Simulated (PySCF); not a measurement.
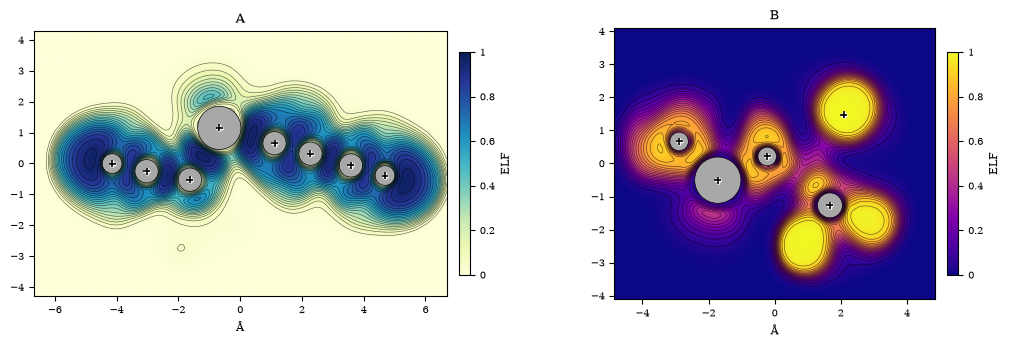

The ELF of 2 systems, each on a plane through atoms (crosses mark nuclei in the plane; grey discs cover the cores).

The calculation used PBE0/def2-SVPD, SCF density, gas phase (PySCF).

System 1: C₃H₁₀O₂Si, the plane of atoms O4, Si5 and O6. Geometry: PBE0-D3(BJ)/def2-SVP.

```yaml
atoms:
  - { symbol: C, position_ang: [-1.4682, -1.2539, -0.3738] }
  - { symbol: C, position_ang: [-0.6310, -0.1368, 0.2176] }
  - { symbol: C, position_ang: [-1.3298, 1.2107, 0.1595] }
  - { symbol: O, position_ang: [0.5899, -0.0832, -0.4953] }
  - { symbol: Si, position_ang: [2.0577, 0.4341, 0.0752] }
  - { symbol: O, position_ang: [3.2568, -0.5271, -0.5392] }
  - { symbol: H, position_ang: [-1.6832, -1.0446, -1.4329] }
  - { symbol: H, position_ang: [-2.4222, -1.3599, 0.1639] }
  - { symbol: H, position_ang: [-0.9269, -2.2096, -0.3179] }
  - { symbol: H, position_ang: [-0.4204, -0.3771, 1.2800] }
  - { symbol: H, position_ang: [-0.7123, 1.9957, 0.6232] }
  - { symbol: H, position_ang: [-1.5137, 1.4952, -0.8881] }
  - { symbol: H, position_ang: [-2.2942, 1.1810, 0.6889] }
  - { symbol: H, position_ang: [2.3984, 1.8023, -0.3908] }
  - { symbol: H, position_ang: [1.9831, 0.3788, 1.5718] }
  - { symbol: H, position_ang: [3.1461, -1.4750, -0.4191] }
```

System 2: C₆H₆N₂Si, the plane of atoms C2, Si5 and C6. Geometry: GFN2-xTB.

```json
{"atom": "C", "x (Å)": "-1.3869", "y (Å)": "-0.2883", "z (Å)": "-1.0604"}
{"atom": "C", "x (Å)": "-0.2691", "y (Å)": "-1.1716", "z (Å)": "-0.4965"}
{"atom": "C", "x (Å)": "0.0225", "y (Å)": "-2.2392", "z (Å)": "-1.4062"}
{"atom": "N", "x (Å)": "0.2776", "y (Å)": "-3.0727", "z (Å)": "-2.1479"}
{"atom": "Si", "x (Å)": "1.3564", "y (Å)": "-0.1851", "z (Å)": "-0.1736"}
{"atom": "C", "x (Å)": "0.8741", "y (Å)": "1.0704", "z (Å)": "1.1028"}
{"atom": "C", "x (Å)": "0.5444", "y (Å)": "1.8862", "z (Å)": "1.9378"}
{"atom": "C", "x (Å)": "0.1747", "y (Å)": "2.8031", "z (Å)": "2.8774"}
{"atom": "N", "x (Å)": "-0.1421", "y (Å)": "3.5739", "z (Å)": "3.6688"}
{"atom": "H", "x (Å)": "-1.6243", "y (Å)": "0.5089", "z (Å)": "-0.3587"}
{"atom": "H", "x (Å)": "-2.2881", "y (Å)": "-0.8742", "z (Å)": "-1.2366"}
{"atom": "H", "x (Å)": "-1.0839", "y (Å)": "0.1602", "z (Å)": "-2.0045"}
{"atom": "H", "x (Å)": "-0.6067", "y (Å)": "-1.6255", "z (Å)": "0.4425"}
{"atom": "H", "x (Å)": "2.3811", "y (Å)": "-1.0606", "z (Å)": "0.3922"}
{"atom": "H", "x (Å)": "1.7660", "y (Å)": "0.5223", "z (Å)": "-1.3864"}
```

> Which map belongs to which system?

Panel A is system 2, C₆H₆N₂Si: the plane holds C, N and Si. C–N (1.14 Å): the ELF peaks at about 0.85 between the atoms; a short, multiple covalent bond. Panel B is system 1, C₃H₁₀O₂Si: the plane holds C, O, Si and H. Si–O (1.66 Å): the ELF peaks at about 0.90 between the atoms; a polar covalent bond.

Run times: of two timed runs behind this (TDDFT PBE0/def2-SVPD; inputs of 15 to 16 atoms), the shorter needed 1.7 min of wall time and the longer 6.2 min, on one thread of Arm Neoverse N1. The hosts were shared with other jobs, which can slow a run.
